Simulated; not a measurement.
# Transmission over the surface Brillouin zone: twin(10-11) boundary in hcp Ru with S (substitutional)

Electrons pass twin(10-11) boundary in hcp Ru with S (substitutional) along the stacking direction (PBE). Each point is one wave vector in the plane, which is kept on the way through; one spin is counted, at the Fermi level. The mesh has 24 × 24 points. The cell repeats in the plane, so there is one such atom to every 13 Å².

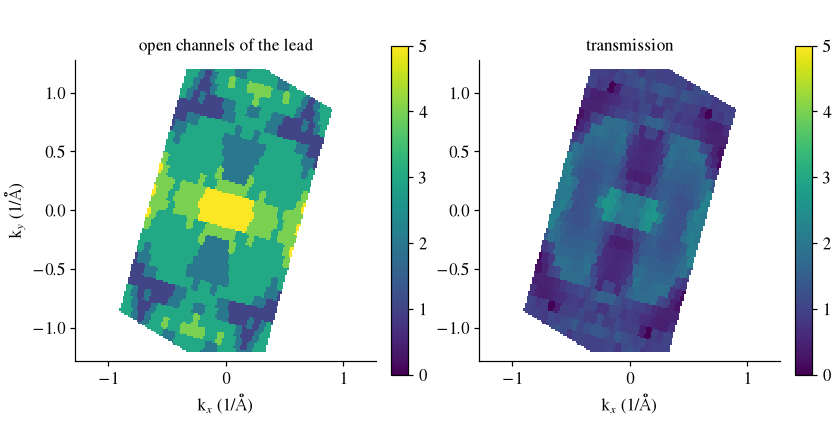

Averaged over the zone the lead offers 2.79 channels a cell and 1.2 pass, 43 %.

Unless a measurement is named, the values are calculated.

Run time: 22 min on 4 threads of Arm Neoverse V1, shared host (SCF and transmission, PBE, Ru43S, 44 atoms, k-mesh 10×10×1, cutoff 420 eV).
